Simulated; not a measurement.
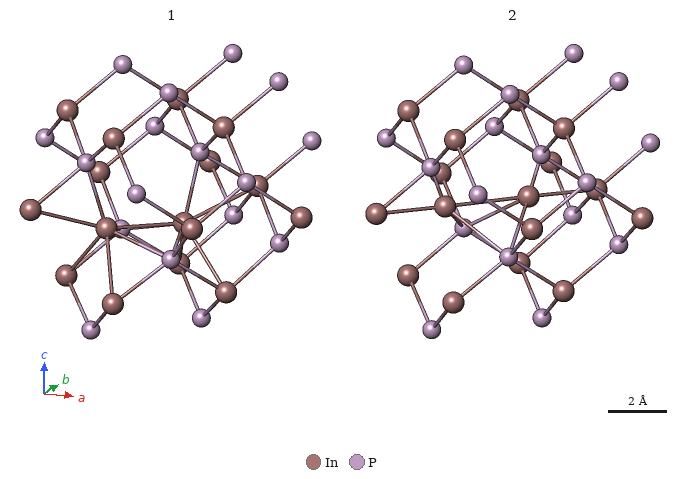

Two geometries of a defect cell of composition In$_{33}$P$_{32}$ (cell charge −1), drawn at one scale. One is the start of a relaxation, the other its converged end. A ball-and-stick model of the atoms within 5.8 Å of the atom that moves most (axes of the cell of the calculation (origin shifted)), seen slightly off an axis.

Level of theory: DFT, PBEsol, PAW, plane waves. Settings: plane-wave cutoff 420 eV; k-point mesh 1 × 1 × 1; mesh shifted by (0.25, 0.25, 0.25); no spin polarisation; atoms relaxed in a fixed cell; force threshold 0.03 eV/Å; at most 80 steps.

Which geometry has the lower energy?

Answer. Structure 1 is the relaxed one. The atoms of the start lie slightly off their symmetric places, so part of the fall in energy undoes that. An In atom moves most: 0.96 Å roughly along −c. By element the largest moves are In 0.96 Å, P 0.22 Å. The cell stays as it was. Some distances before and after: In–P 1.536 → 2.574 Å, In–P 1.562 → 2.564 Å, In–In 3.657 → 3.043 Å, In–In 3.633 → 3.043 Å. Bond angles that change, for instance: P–In–P 86.6° → 110.4°, In–In–P 143.8° → 166.2°, In–In–In 178.5° → 157.1°. Over 8 geometry steps the energy falls by 30.704 eV per cell of the calculation. The largest force component goes from 56 to 0.02 eV/Å. Cost: 14 s on 1 × NVIDIA GB300 Max-Q with 8 threads of Arm Neoverse-V2, peak memory 2.1 GiB.

Limits of the set-up: the cell is charged, on a uniform background, and energies carry no finite-size correction.
